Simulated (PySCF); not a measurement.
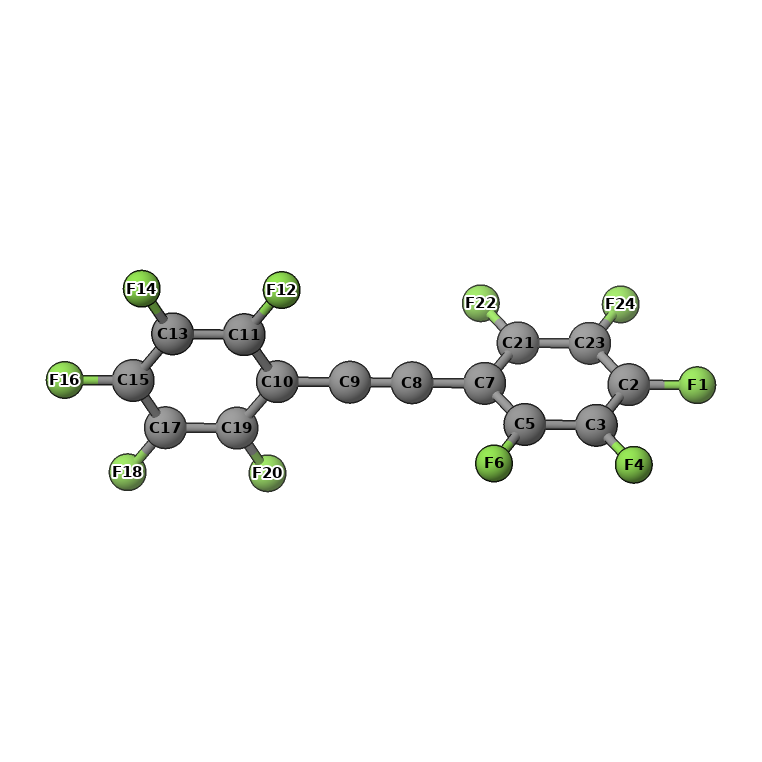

The computed structure is the end point of a GFN2-xTB optimisation. No frequency run is at hand to confirm it as a minimum. Level of theory: delta-SCF UKS SCAN, pcX-2 on the ionised atom, pcseg-1 elsewhere, spin-free X2C (atomic blocks) (PySCF 2.14.0).

Give the core-electron binding energies (to vacuum) of F4 1s, C17 1s.

| atom | level | binding energy (eV) |
| --- | --- | --- |
| F4 | 1s | 694.0 |
| C17 | 1s | 293.8 |

Time and hardware: the PySCF run behind this (24 atoms in its input) took 89 s of wall time on one thread of Arm Neoverse V2, with a peak memory of 0.7 GiB. The host was shared, so the time is rough.
